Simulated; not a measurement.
## Energy of TaO$_{2}$ along a strain of the cell

System: TaO$_{2}$ (slab, 3 atoms in the cell).
Method: DFT PBE+D3(BJ), scalar-relativistic, plane waves, PAW, no spin polarisation.

The 7 runs differ only in the geometry, by a strain of the cell at fixed fractional positions. Against run 4, the strain is εxx = η and εyy = η.

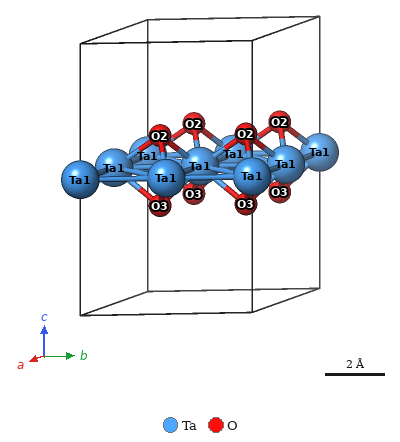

Figure 1. The structure of run 4 (ball-and-stick view of the 2 × 2 repeat of the cell, with the vacuum cut short, seen slightly off an axis; atoms are numbered from 1 in the order of the input).

### Input of run 4
```yaml
crystal:
  lattice:
    - [2.966, 0.0, 0.0]
    - [-1.483, 2.5686313476, 0.0]
    - [0.0, 0.0, 32.0]
  atoms:
    - { symbol: Ta, position: [0.0, 0.0, 0.5] }
    - { symbol: O, position: [0.3333333333, 0.6666666667, 0.5379375] }
    - { symbol: O, position: [0.3333333333, 0.6666666667, 0.4620625] }
  periodic: [true, true, false]
basis:
  ecutwfc: 420
kpoints:
  mp_grid: { grid: [18, 18, 1] }
hamiltonian:
  xc: pbe
  dispersion: d3bj
scf:
  occupations: { method: gaussian, width: 0.1 }
output:
  forces: true
  stress: true
  eigenvalues: true
```

Command:
```bash
dft run input.yaml --threads 1 --pin off --max-ram 3072MiB --backend cpu --events-out ev --progress --plain --runs-dir out
```

Lattice vectors (Å) and fractional positions of run 4:
```
   2.966000    0.000000    0.000000
  -1.483000    2.568631    0.000000
   0.000000    0.000000   32.000000
Ta  0.000000  0.000000  0.500000
O   0.333333  0.666667  0.537937
O   0.333333  0.666667  0.462062
```

Run 6 differs from it as follows:
```diff
-    - [2.966, 0.0, 0.0]
-    - [-1.483, 2.5686313476, 0.0]
+    - [3.085, 0.0, 0.0]
+    - [-1.5425, 2.6716883707, 0.0]
```

### Results, with one run withheld

```csv
run,strain parameter η (%),"free energy per atom, from the lowest run given (meV)"
1,−6.0013,183.03
2,−3.9784,70.38
3,−1.9892,12.55
4,0.0000,0.00
5,2.0229,27.25
6,4.0121,?
7,6.0013,177.75
```

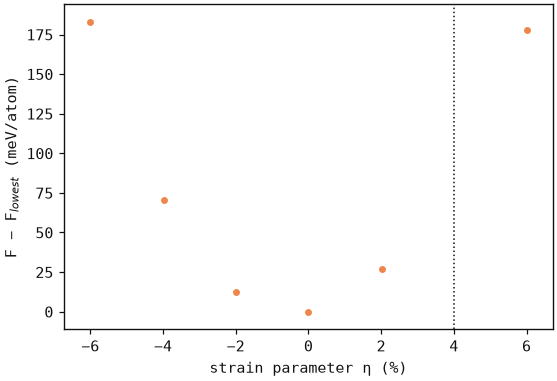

Figure 2. Free energy per atom of the runs given; the dotted line marks run 6.

Estimate the energy of run 6 from the others.

A cubic polynomial in the coordinate, fitted to the 6 runs given, misses them by at most 0.32 meV per atom. With x = η + 0.6574, it reads F = −0.76466 − 2.6541 x + 5.2624 x² − 0.12592 x³ (meV per atom). At run 6 it gives 88.76 meV per atom, and the run itself gives 88.05. The fit has its minimum at η = −0.4029 %. So low a polynomial doesn't follow these energies more closely.

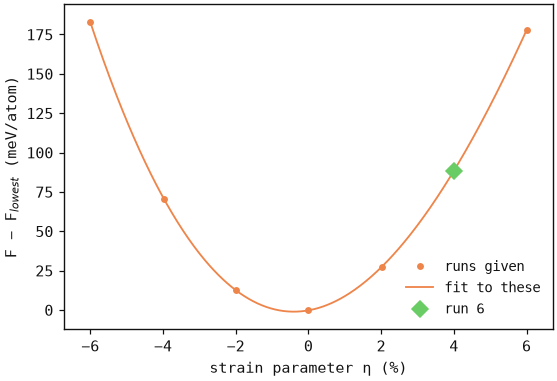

Figure 3. The fit and the withheld run.

### Output, shortened to warnings, some set-up lines, iterations and results (run 6)
```
Basis set: ecut = 420 eV, 5135 PW (Γ), exchange–correlation on 48×48×432 points (8 copies of the dense FFT grid, shifted against one another)
Symmetry: 12 space group operations
k-points: 37 of 324 (time reversal used)
Initial density: superposition of atomic densities (neutral atoms: chi_scale 0, normalization atom), corrected by the library's trained network
[...]
SCF iter   1: F=—  HF=-11069.214020 eV  |F-HF|=—  |Δ(HF+E_count)|=         —  Δρ=2.53e-3  dr2=1.03e-2  ethr=1.77e-3  ⟨swp⟩=13.2  Hψ=5459  notcnv=0
SCF iter   2: F=—  HF=-11069.215301 eV  |F-HF|=—  |Δ(HF+E_count)|=   1.28e-3  Δρ=8.60e-4  dr2=1.23e-3  ethr=4.11e-5  ⟨swp⟩=3.3  Hψ=1778  notcnv=0  defer=7
SCF iter   3: F=—  HF=-11069.215742 eV  |F-HF|=—  |Δ(HF+E_count)|=   4.40e-4  Δρ=4.01e-4  dr2=2.68e-4  ethr=4.93e-6  ⟨swp⟩=3.5  Hψ=1343  notcnv=0  defer=7
SCF iter   4: F=—  HF=-11069.215990 eV  |F-HF|=—  |Δ(HF+E_count)|=   2.49e-4  Δρ=1.98e-4  dr2=7.48e-5  ethr=1.07e-6  ⟨swp⟩=3.1  Hψ=1166  notcnv=0  defer=7
SCF iter   5: F=—  HF=-11069.216121 eV  |F-HF|=—  |Δ(HF+E_count)|=   1.31e-4  Δρ=7.55e-5  dr2=1.22e-5  ethr=2.99e-7  ⟨swp⟩=3.2  Hψ=1231  notcnv=0  defer=7
SCF iter   6: F=—  HF=-11069.216144 eV  |F-HF|=—  |Δ(HF+E_count)|=   2.32e-5  Δρ=1.97e-5  dr2=1.13e-6  ethr=4.88e-8  ⟨swp⟩=3.4  Hψ=1238  notcnv=0  defer=7
SCF iter   7: F=—  HF=-11069.216148 eV  |F-HF|=—  |Δ(HF+E_count)|=   4.03e-6  Δρ=9.49e-6  dr2=1.97e-7  ethr=4.53e-9  ⟨swp⟩=3.5  Hψ=1346  notcnv=0  defer=7
SCF iter   8: F=-11069.216149 eV  HF=-11069.216148 eV  |F-HF|=2.06e-7  |Δ(HF+E_count)|=   1.38e-7  Δρ=2.52e-6  dr2=1.65e-8  ethr=4.00e-10  ⟨swp⟩=12.8  Hψ=4141  notcnv=0
SCF 1 converged in 8 iterations: F = -11069.216149 eV  dr2 = 1.65e-8
SCF converged after 8 iterations
Free energy (F): -11069.216149 eV
Harris-Foulkes:  -11069.216148 eV  (|F-HF|=2.06e-7)
Internal energy: -11069.197163 eV  (E = F + TS)
E sigma→0 (E₀):  -11069.206656 eV
Entropy (-TS):   -0.018985 eV (-6.328 meV/atom)
Fermi energy:    -6.896440 eV
--- Per-component energies (eV) ---
  E_band       = -643.841287
  E_kinetic    = 707.313747
  E_local      = -48584.237744  (includes V_loc(G=0)·N_el)
  E_nonlocal   = 108.549287
  E_hartree    = 23847.878532
  E_xc         = -363.440530
  E_vxc        = -388.841152  (∫ρ·V_xc dr)
  E_paw        = -8711.007241  (= ΣΔE_a)
  E_vpaw       = -182.390475  (= ΣTr[D̂ρ^β])
  E_aug_tail   = 0.004904  (compensation charges beyond the density's cutoff)
  E_ewald      = 21926.129828
  E_disp       = -0.387947  (pairwise vdW)
  E_smearing   = -0.018985  (= −TS)
  E_closure    = 0.000000  (closes the sum)
  Σ components = -11069.216149   (vs F -11069.216149, Δ=0.00e0)
--- Forces (eV/Å), atoms counted from 1 ---
  atom   1  Ta     0.00000000    -0.00000000     0.00000000
  atom   2  O     -0.00000000    -0.00000000    -1.36259457
  atom   3  O     -0.00000000    -0.00000000     1.36259457
  max |Σ_I F_I| component: 3.15e-16 eV/Å
--- 2D stress c σ (N/m, compression-positive) ---
      -11.587004       0.000000       0.000000
        0.000000     -11.587004       0.000000
        0.000000       0.000000       0.000000
  P = ½ c Tr σ = -11.5870 N/m
```

Notes: Spin–orbit coupling is left out, which matters for Ta. The cell holds an odd number of electrons but the run has no spin polarisation, so it comes out as a metal.

Timing: 7 timed runs behind this (PBE+D3(BJ) single point; inputs of 3 atoms) needed 7.7 to 8.8 s of wall time each (median 8.7 s), on one thread of Intel Xeon 6975P-C (Granite Rapids). The hosts were shared, and the program was a development build.
